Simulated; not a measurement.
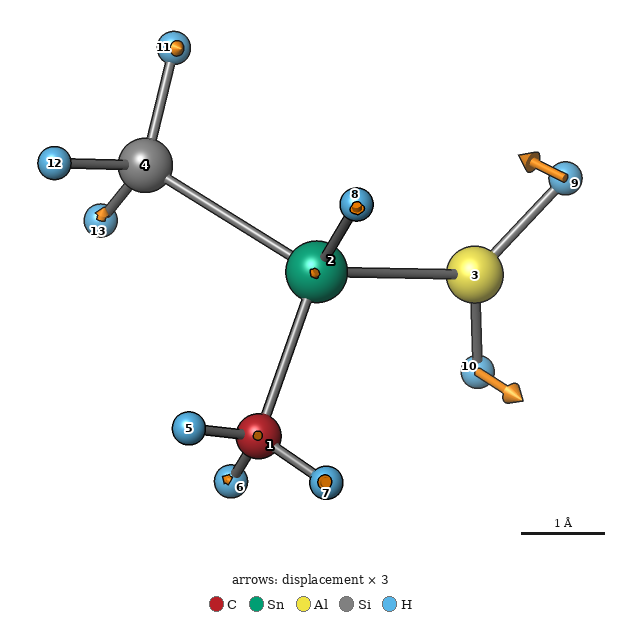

A relaxation of CH9AlSiSn. The starting structure is drawn; orange arrows show the displacements, magnified 3 times. The two geometries are superimposed by the best rigid fit.

A ball-and-stick model, seen from a free direction.

The start comes from PBE-D4/def2-SVP.

These are results of an electronic-structure code, RKS PBE0-D4/def2-TZVP, not measurements. Settings: force threshold 0.005 eV/Å; at most 150 steps.

Describe the change and its energy.

Answer. The energy falls by 0.93 kcal/mol in 15 geometry steps. The largest force component goes from 0.49 to 0.001 eV/Å. The atom that moves furthest after the best rigid fit is H10 (0.29 Å). Largest moves by element: H 0.29 Å, Sn 0.04 Å, C 0.03 Å, Si 0.02 Å, Al 0.02 Å. Among the contacts that change: C1–Sn2 2.190 → 2.157 Å, Sn2–Si4 2.599 → 2.573 Å, Sn2–H8 1.740 → 1.719 Å, Si4–H11 1.507 → 1.488 Å.

A run of the PBE0-D4/def2-TZVP relaxation behind this (13 atoms in its input) took 50 s of wall time on 4 threads of Intel Xeon Platinum 8488C. The host was shared with other jobs. The program was a development build.
